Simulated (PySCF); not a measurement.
# Polarizability calculation, with input and output: C2H3F2In

C2H3F2In, computed with PBE0/def2-SVP, RKS, core potentials def2-svp (PySCF 2.14.0).

The run did not end well. The geometry comes from this level: PBE0-D4/def2-TZVP.

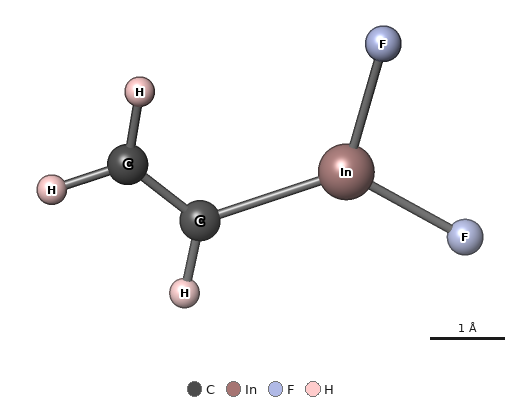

The structure (ball-and-stick view, seen at a tilt). Sticks mark near contacts. Bond lengths as drawn: C–C 1.33 Å, C–H 1.09 Å, C–In 2.10 Å and F–In 1.94 Å.

### Input (calc.py)
```python
import numpy
from pyscf import gto, dft
from pyscf.prop.polarizability import rks

mol = gto.Mole()
mol.atom = '''
C      0.087872     1.771807     2.267482
C     -1.060892    -0.127745     1.096986
In     0.291018    -1.509891    -2.366504
F     -0.991539    -4.217869    -4.473738
F      3.257132    -0.109415    -4.021904
H     -0.613783     2.491793     4.060832
H      1.757634     2.698529     1.518395
H     -2.727253    -0.997397     1.918261
'''
mol.spin = 0
mol.max_memory = 1860
mol.basis = 'def2-svp'
mol.unit = 'bohr'
mol.verbose = 3
mol.ecp = {'In': 'def2-svp'}
mol.build()

calc0 = dft.RKS(mol, xc='pbe0')
calc0.conv_tol = 1e-05
calc0.grids.level = 4
calc0.kernel()

e_tot = calc0.e_tot
print('E(%s) = %.9f' % ('PBE0', e_tot))
pol = rks.Polarizability(calc0)
alpha = pol.polarizability()
print('isotropic polarizability %.4f bohr^3' % (numpy.trace(alpha) / 3))
alpha_w = pol.polarizability_with_freq(freq=0.0774)
```

Run on 1 thread of Arm Neoverse V1, 24 GiB of memory available, shared host.

Launch command:
```bash
OMP_NUM_THREADS=1 python calc.py
```

### Log
```
converged SCF energy = -467.344353266297
E(PBE0) = -467.344353266
isotropic polarizability 46.3023 bohr^3
```

### Outcome

- outcome: stopped at the time limit
- basis functions: 97
- wall time: 4.1 min
- peak memory: 0.57 GiB

The run was cut off by its time limit, so the output is incomplete.
